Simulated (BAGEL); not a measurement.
**C3H2FN (SMILES C=C(F)C#N): B3LYP/def2-SVPD (density fitting with qzvpp-jkfit)**

What is the energy change on altering one bond length of C3H2FN at B3LYP/def2-SVPD (density fitting with qzvpp-jkfit)? 

Program for the calculation: BAGEL 1.2.2.

2 further runs of the same task are left out: 2 set aside as unsound or not needed.

## (1) The system as given

C3H2FN has 7 atoms, charge 0, and is taken as a singlet. SMILES: `C=C(F)C#N`. Geometry: relaxed at GFN2-xTB.

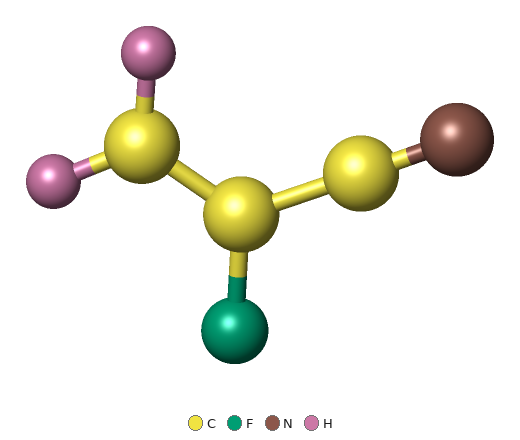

Viewed from a chosen angle; carbon yellow, fluorine teal, nitrogen brown, hydrogen pink.

## (2) A single-point energy at B3LYP/def2-SVPD (density fitting with qzvpp-jkfit)

Input file input.json:

```json
{ "bagel": [

{
  "title": "molecule",
  "basis": "def2-svpd.json",
  "df_basis": "qzvpp-jkfit",
  "angstrom": true,
  "geometry": [
    { "atom": "C", "xyz": [    0.811480,   -0.135480,    0.675270 ] },
    { "atom": "C", "xyz": [   -0.170530,   -0.354170,   -0.189770 ] },
    { "atom": "F", "xyz": [   -0.473520,   -1.597990,   -0.604850 ] },
    { "atom": "C", "xyz": [   -0.979290,    0.671270,   -0.750470 ] },
    { "atom": "N", "xyz": [   -1.623990,    1.504920,   -1.196950 ] },
    { "atom": "H", "xyz": [    1.043180,    0.862200,    0.998460 ] },
    { "atom": "H", "xyz": [    1.392680,   -0.950760,    1.068310 ] }
  ]
},
{ "title": "ks", "xc_func": "b3lyp" },
{ "title": "print", "file": "orbitals.molden", "orbitals": true }

]}
```

The basis set def2-SVPD is read from a file made from the Basis Set Exchange's data (not shown).

The run is started by

```bash
$ BAGEL_NUM_THREADS=1 BAGEL input.json > input.out
```

Standard output:

```text
* using 1 threads per process

  ===============================================================
  ===============================================================

  *** Geometry ***

  { "atom" : "C", "xyz" : [      1.533475,     -0.256020,      1.276075 ] },
  { "atom" : "C", "xyz" : [     -0.322255,     -0.669284,     -0.358613 ] },
  { "atom" : "F", "xyz" : [     -0.894823,     -3.019763,     -1.143001 ] },
  { "atom" : "C", "xyz" : [     -1.850590,      1.268516,     -1.418183 ] },
  { "atom" : "N", "xyz" : [     -3.068896,      2.843887,     -2.261908 ] },
  { "atom" : "H", "xyz" : [      1.971324,      1.629322,      1.886816 ] },
  { "atom" : "H", "xyz" : [      2.631784,     -1.796676,      2.018813 ] },

  Number of auxiliary basis functions:      415

  Since a DF basis is specified, we compute 2- and 3-index integrals:
    o Being stored without compression. Storage requirement is 0.047 GB

  Number of basis functions:      119
  Number of electrons      :       36

    * METHOD: MOLECULE                             0.59

  *** Kohn-Sham DFT ***

    * Removing 12251 points whose weight is below 1.00e-10
    * Grid points: 92091

  === Nuclear Repulsion ===
   142.2618623966

       - DIIS with orbital gradients will be used.

  === KS iteration (b3lyp / def2-svpd.json) ===
      0       -234.99640384          0.11803491           1.00
      1       -212.75171593          0.12992637           0.92
      2       -187.31854903          0.24257454           0.89
      3       -237.94289777          0.14154245           0.79
      4       -253.86949434          0.11089694           0.69
      5       -258.98009916          0.08998482           0.75
      6       -264.00043598          0.08130232           0.83
      7       -250.72908895          0.13823486           0.95
      8       -269.06050753          0.03737323           0.74
      9       -269.46395101          0.02671432           0.73
     10       -269.85194832          0.00525031           0.86
     11       -269.85941978          0.00473945           1.04
     12       -269.87179153          0.00123705           0.75
     13       -269.87277512          0.00023876           0.76
     14       -269.87271475          0.00040181           0.85
     15       -269.87280427          0.00004316           0.86
     16       -269.87280438          0.00003929           0.84
     17       -269.87280524          0.00000889           0.86
     18       -269.87280529          0.00000287           0.79
     19       -269.87280529          0.00000052           0.73
     20       -269.87280529          0.00000019           0.61
     21       -269.87280529          0.00000020           0.83
     22       -269.87280529          0.00000010           0.83
     23       -269.87280529          0.00000001           0.84
     24       -269.87280529          0.00000001           0.81
    * SCF iteration converged.

    * Permanent dipole moment:
           (   -0.997702,     0.381154,    -0.803872) a.u.

    * METHOD: KS                                  21.98

    * METHOD: PRINT                                0.03

  ===============================================================
```

Run time: 23 s. Hardware: 1 thread of Intel Xeon at 2.50GHz (Skylake/Cascade Lake), shared host; peak memory 0.5 GiB.

## (3) The distorted shape at the same level

Input file job.json:

```json
{ "bagel" : [

{
  "title" : "molecule",
  "basis" : "def2-svpd.json",
  "df_basis" : "qzvpp-jkfit",
  "angstrom" : true,
  "geometry" : [
    { "atom" : "C", "xyz" : [    0.776728,   -0.285119,    0.626796 ] },
    { "atom" : "C", "xyz" : [   -0.205282,   -0.503809,   -0.238244 ] },
    { "atom" : "F", "xyz" : [   -0.508272,   -1.747629,   -0.653324 ] },
    { "atom" : "C", "xyz" : [   -1.014042,    0.521631,   -0.798944 ] },
    { "atom" : "N", "xyz" : [   -1.658742,    1.355281,   -1.245424 ] },
    { "atom" : "H", "xyz" : [    1.043180,    0.862200,    0.998460 ] },
    { "atom" : "H", "xyz" : [    1.357928,   -1.100399,    1.019836 ] }
  ]
},
{ "title" : "ks", "xc_func" : "b3lyp" },
{ "title" : "print", "file" : "orbitals.molden", "orbitals" : true }

]}
```

The basis set def2-SVPD is read from a file made from the Basis Set Exchange's data (not shown).

The run is started by

```bash
$ BAGEL_NUM_THREADS=1 BAGEL job.json > job.out
```

Standard output:

```text
* using 1 threads per process

  ===============================================================
  ===============================================================

  *** Geometry ***

  { "atom" : "C", "xyz" : [      1.467803,     -0.538797,      1.184473 ] },
  { "atom" : "C", "xyz" : [     -0.387927,     -0.952061,     -0.450216 ] },
  { "atom" : "F", "xyz" : [     -0.960495,     -3.302540,     -1.234603 ] },
  { "atom" : "C", "xyz" : [     -1.916262,      0.985740,     -1.509785 ] },
  { "atom" : "N", "xyz" : [     -3.134568,      2.561110,     -2.353510 ] },
  { "atom" : "H", "xyz" : [      1.971324,      1.629322,      1.886816 ] },
  { "atom" : "H", "xyz" : [      2.566112,     -2.079453,      1.927211 ] },

  Number of auxiliary basis functions:      415

  Since a DF basis is specified, we compute 2- and 3-index integrals:
    o Being stored without compression. Storage requirement is 0.047 GB

  Number of basis functions:      119
  Number of electrons      :       36

    * METHOD: MOLECULE                             0.41

  *** Kohn-Sham DFT ***

    * Removing 12066 points whose weight is below 1.00e-10
    * Grid points: 92276

  === Nuclear Repulsion ===
   141.6588323895

       - DIIS with orbital gradients will be used.

  === KS iteration (b3lyp / def2-svpd.json) ===
      0       -235.11545310          0.11783817           0.84
      1       -212.80929680          0.12809393           0.83
      2       -187.70244934          0.24265047           0.76
      3       -237.80275366          0.14131735           0.69
      4       -253.46501215          0.11171555           0.75
      5       -259.17201944          0.08903657           0.73
      6       -263.54248990          0.08392839           0.61
      7       -249.21244324          0.13407141           0.83
      8       -269.13823957          0.03498611           0.97
      9       -269.37259294          0.02926746           0.74
     10       -269.83584798          0.00597402           0.91
     11       -269.84826132          0.00476074           0.88
     12       -269.86109728          0.00121688           0.88
     13       -269.86201802          0.00038840           0.86
     14       -269.86192646          0.00056199           0.81
     15       -269.86210125          0.00006543           0.81
     16       -269.86210255          0.00004330           0.92
     17       -269.86210362          0.00000838           0.94
     18       -269.86210364          0.00000666           0.75
     19       -269.86210367          0.00000105           0.83
     20       -269.86210367          0.00000030           0.85
     21       -269.86210367          0.00000013           0.82
     22       -269.86210367          0.00000015           0.93
     23       -269.86210367          0.00000003           0.85
     24       -269.86210367          0.00000002           0.87
     25       -269.86210367          0.00000001           0.89
    * SCF iteration converged.

    * Permanent dipole moment:
           (   -1.004694,     0.375237,    -0.810582) a.u.

    * METHOD: KS                                  23.12

    * METHOD: PRINT                                0.02

  ===============================================================
```

Wall time 24 s (1 thread of Intel Xeon at 2.50GHz (Skylake/Cascade Lake), shared host); peak memory 0.5 GiB.

## (4) What came out

Level: B3LYP/def2-SVPD (density fitting with qzvpp-jkfit).

| quantity | value |
| --- | --- |
| first shape: total energy | -269.87281 Eh |
| first shape: dipole moment | 3.40 D |
| first shape: HOMO energy | -8.38 eV |
| first shape: LUMO energy | -2.14 eV |
| first shape: HOMO–LUMO gap | 6.24 eV |
| distorted shape: total energy | -269.86210 Eh |
| distorted shape: dipole moment | 3.42 D |
| distorted shape: HOMO energy | -8.38 eV |
| distorted shape: LUMO energy | -2.12 eV |
| distorted shape: HOMO–LUMO gap | 6.26 eV |
| energy change with the C1–H6 bond stretched from 1.074 to 1.235 Å | 0.291 eV |

In words: With the C1–H6 bond stretched from 1.074 to 1.235 Å the energy rises by 0.29 eV (6.7 kcal/mol). The first shape isn't relaxed at this level, so the change isn't measured from a minimum.
